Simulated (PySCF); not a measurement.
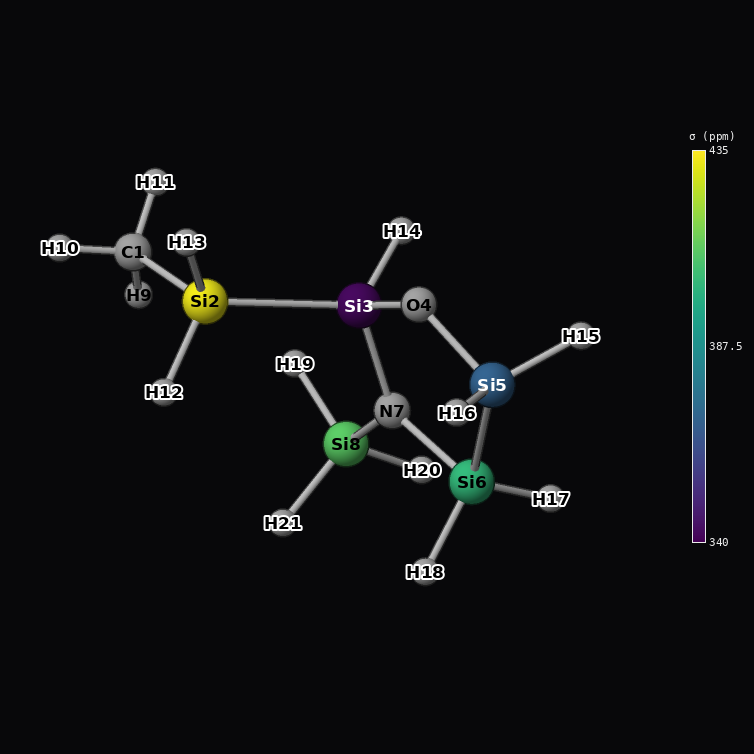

Atoms are coloured by their isotropic NMR shieldings (Si only, the others grey). The computed structure is the end point of a GFN2-xTB optimisation. No frequency run is at hand to confirm it as a minimum. Method: GIAO PBE0/pcSseg-1 NMR shielding, non-relativistic, gas phase (PySCF 2.14.0).

Give the isotropic NMR shieldings of the Si atoms atom by atom.

| atom | σ (ppm) |
| --- | --- |
| Si2 | 432.4 |
| Si3 | 342.3 |
| Si5 | 369.6 |
| Si6 | 402.9 |
| Si8 | 410.6 |

The geometry is semi-empirical. Around Si such bond lengths and angles can be off by a tenth of an ångström or more and by several degrees, and values that hang on the shape move with them.

Run time: the PBE0/pcSseg-1 NMR shielding run behind this (21 atoms in its input) took 73 s (wall time) on one thread of Arm Neoverse V1, with a peak memory of 1 GiB. The host was shared with other jobs.
